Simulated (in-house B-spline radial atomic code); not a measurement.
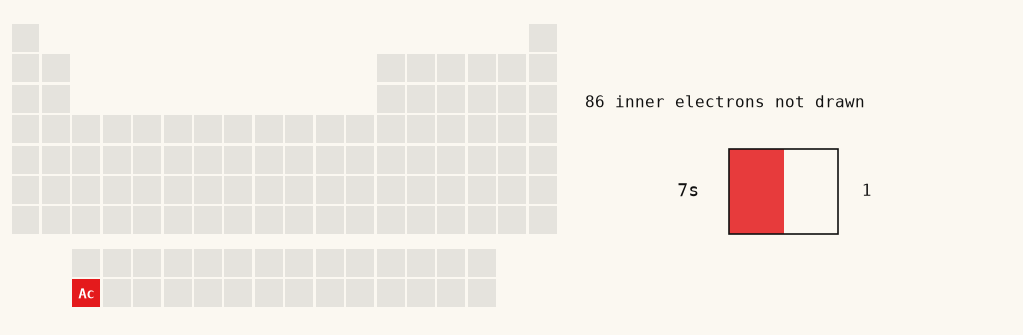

Figure 1. Left, the place of actinium in the periodic table; right, the outer shells as the input fills them: a box for each of the 2l + 1 orbitals, shaded by the share of the shell that is filled, with the electron count at the right.

# Ac²⁺: RPA and GW calculation

System: Ac²⁺, configuration [Rn] 7s1.
Method: RPA, second-order and SOSEX correlation energies and G0W0 (contour deformation) on a non-relativistic mean field, all electrons, B-spline basis (in-house B-spline radial atomic code).

**Input**
```
Z = 89
electrons = 87.0
configuration = [Rn] 7s1
hamiltonian = nr
method = slater
lmax = 9
spin_polarised = True
box_radius = 17.55
intervals = 80
```

Hardware: 1 thread of Arm Neoverse N1, 24 GiB of memory available, shared host.

The run was one of a batch that the task file lists, launched with:
```bash
python <driver script> task.json out
```

The program writes its results to a structured record and prints no log; tables and figures of this report are taken from that record.

**Outcome**

```tsv
quantity	value
outcome	refused by the program
```

**Diagnosis**

The program refused the input; the driver noted: an empty level lies below or at an occupied one.

Time and hardware: the calculation behind this lasted 1.4 s of wall time on one thread of Arm Neoverse N1. The machine was shared, so the time is rough.
